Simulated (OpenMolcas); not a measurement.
# CH3Cl3Sn (SMILES [CH3][Sn]([Cl])([Cl])[Cl]) at SOGGA11/def2-TZVP (Cholesky decomposition, core potential)

Aim: the vertical singlet–triplet gap of CH3Cl3Sn at SOGGA11/def2-TZVP (Cholesky decomposition, core potential), from 2 runs. 

The results are computed with OpenMolcas 26.06.

### 1 The structure to begin with

CH3Cl3Sn: 8 atoms, total charge 0, spin state singlet. SMILES: `[CH3][Sn]([Cl])([Cl])[Cl]`. The shape comes from GFN2-xTB, which is rough for such elements, and wasn't checked as a minimum.

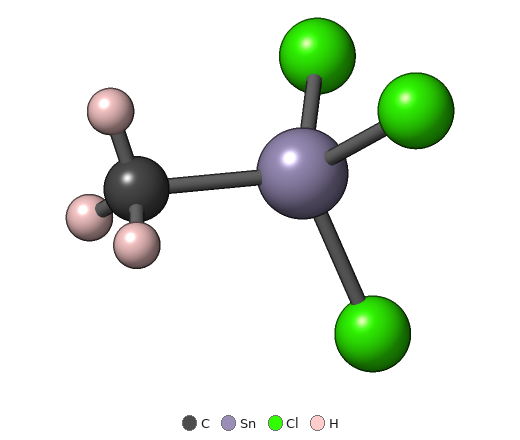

The structure, seen from a chosen angle (carbon dark grey, tin purple, chlorine green, hydrogen pink).

### 2 A single-point energy at SOGGA11/def2-TZVP (Cholesky decomposition, core potential)

coord.xyz reads:

```xyz
8

C     -0.927320    -0.282410     0.895650
Sn     0.631880     0.191100    -0.609250
Cl     2.527290    -1.136720    -0.374740
Cl    -0.119110    -0.114450    -2.790060
Cl     1.354450     2.398940    -0.471490
H     -1.211660    -1.317430     0.754370
H     -0.492730    -0.122760     1.874280
H     -1.762800     0.383740     0.721240
```

job.input reads:

```
>>> EXPORT MOLCAS_PRINT=2

&gateway
  baslib = $CurrDir
  coord = coord.xyz
  basis = def2-TZVP
  group = NoSym

&seward
  high

&scf
  ksdft = 2
  1.0 GGA_X_SOGGA11
  1.0 GGA_C_SOGGA11
  prorbitals = 0
```

The basis set def2-TZVP is read from a file made from the Basis Set Exchange's data (not shown).

Started as:

```
$ export MOLCAS_MEM=1860
$ pymolcas job.input > job.log
```

The log of the run:

```text
--- Start Module: gateway ---
[...]
--- Stop Module: gateway /rc=_RC_ALL_IS_WELL_ ---
--- Start Module: seward ---
[...]
      Basis functions          210
--- Stop Module: seward /rc=_RC_ALL_IS_WELL_ ---
[...]
--- Start Module: scf ---
[...]
       Convergence after  17 Iterations
[...]
::    Total KS-DFT energy                           -1635.0006585029
[...]
      Total spin, S                                     0.0000000000
[...]
      Total electronic charge=   82.000000
      Total            charge=   -0.000000
[...]
      Dipole Moment (debye):
      Origin of the operator (angstrom)=    0.8035    0.2443   -0.7759
                   X= -2.3762E+00               Y= -7.2816E-01               Z=  2.2873E+00           Total=  3.3776E+00
      Quadrupole Moment (debye*angstrom):
[...]
--- Stop Module: scf /rc=_RC_ALL_IS_WELL_ ---
[...]
```

Run time: 75 s. Hardware: 1 thread of Arm Neoverse V1, shared host; peak memory 0.32 GiB.

### 3 The triplet

coord.xyz is that of step 2.

job.inp reads:

```
* CH3Cl3Sn Kohn-Sham DFT

&GATEWAY
  BASLIB=$CurrDir
  COORD=coord.xyz
  BASIS=def2-TZVP
  GROUP=NoSym

&SEWARD
  HIGH

&SCF
  UHF
  SPIN=3
  KSDFT=2
  1.0 GGA_X_SOGGA11
  1.0 GGA_C_SOGGA11
  PRORBITALS=0
```

The basis set def2-TZVP is read from a file made from the Basis Set Exchange's data (not shown).

Started as:

```
$ export MOLCAS_MEM=1860
$ pymolcas job.inp > job.log
```

The log of the run:

```text
--- Start Module: gateway ---
[...]
--- Stop Module: gateway /rc=_RC_ALL_IS_WELL_ ---
--- Start Module: seward ---
[...]
      Basis functions          210
--- Stop Module: seward /rc=_RC_ALL_IS_WELL_ ---
[...]
--- Start Module: scf ---
[...]
       Convergence after  41 Iterations
[...]
::    Total KS-DFT energy                           -1634.8331302065
[...]
      Total spin, S                                     1.0015961209
[...]
      Total electronic charge=   82.000000
      Total            charge=   -0.000000
[...]
      Dipole Moment (debye):
      Origin of the operator (angstrom)=    0.8035    0.2443   -0.7759
                   X= -2.2797E+00               Y= -6.9432E-01               Z=  2.1953E+00           Total=  3.2401E+00
      Quadrupole Moment (debye*angstrom):
[...]
--- Stop Module: scf /rc=_RC_ALL_IS_WELL_ ---
[...]
```

Wall time 2.1 min (1 thread of Arm Neoverse V1, shared host); peak memory 0.33 GiB.

### 4 Results

Level: SOGGA11/def2-TZVP (Cholesky decomposition, core potential).

```
                                        quantity           value
                           singlet: total energy  -1635.00066 Eh
                          singlet: dipole moment          3.38 D
                            singlet: HOMO energy        -7.79 eV
                            singlet: LUMO energy        -3.04 eV
                          singlet: HOMO–LUMO gap         4.75 eV
                           triplet: total energy  -1634.83313 Eh
                          triplet: dipole moment          3.24 D
     triplet: HOMO energy (highest over α and β)        -3.21 eV
                                   triplet: ⟨S²⟩           2.005
vertical energy of the triplet above the singlet        4.559 eV
```

At this shape the triplet lies 4.56 eV (440 kJ/mol) above the singlet. Mulliken charges (singlet) run from -0.63 on C1 to +1.29 on Sn2; they depend strongly on the basis. Mulliken charges (triplet) run from -0.44 on C1 to +0.99 on Sn2; they depend strongly on the basis.
